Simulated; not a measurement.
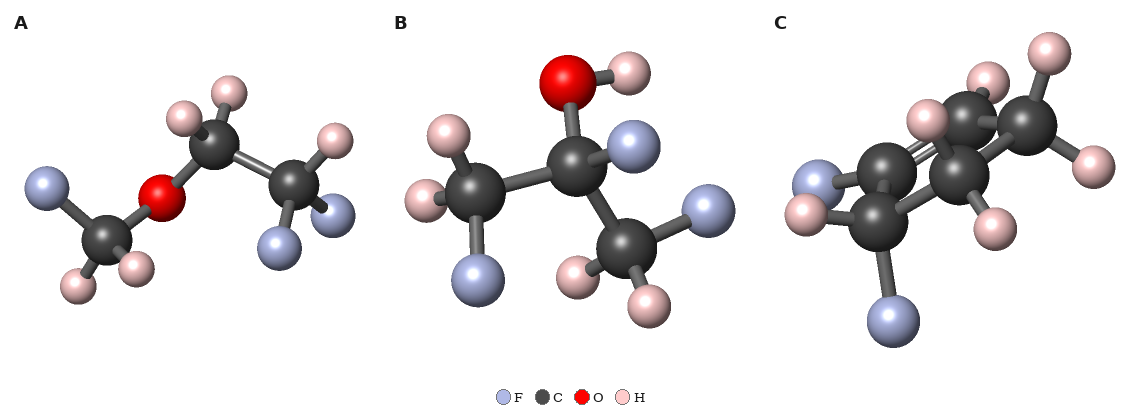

```sh
dft run in.yaml --threads 2 --pin off --events-out ev --progress --plain --max-ram 32768MiB --backend cuda --devices 0, --max-vram 18GiB
```

```yaml
crystal:
  periodic: [false, false, false]
  atoms:
    - {symbol: O, position_ang: [-0.173969, -1.580020, 0.297346]}
    - {symbol: C, position_ang: [-0.219033, -0.312077, -0.218884]}
    - {symbol: F, position_ang: [-0.787297, -0.344622, -1.483218]}
    - {symbol: C, position_ang: [-1.122095, 0.501084, 0.684208]}
    - {symbol: F, position_ang: [-1.126400, 1.816079, 0.281222]}
    - {symbol: C, position_ang: [1.165816, 0.294904, -0.368558]}
    - {symbol: F, position_ang: [1.987679, -0.644448, -0.962194]}
    - {symbol: H, position_ang: [0.540080, -2.055650, -0.144489]}
    - {symbol: H, position_ang: [-0.762119, 0.447513, 1.714093]}
    - {symbol: H, position_ang: [-2.136338, 0.101159, 0.620497]}
    - {symbol: H, position_ang: [1.130761, 1.182999, -0.998929]}
    - {symbol: H, position_ang: [1.579916, 0.537981, 0.613005]}
basis:
  gaussian: {orbitals: def2-TZVP}
hamiltonian: {xc: pbe0, dispersion: d4}
phonons: {temperatures: {t_min: 298.15, t_max: 900, t_step: 200}}
```

Which panel shows the molecule in this file?

B. The file holds C3H5F3O, `OC(F)(CF)CF`.
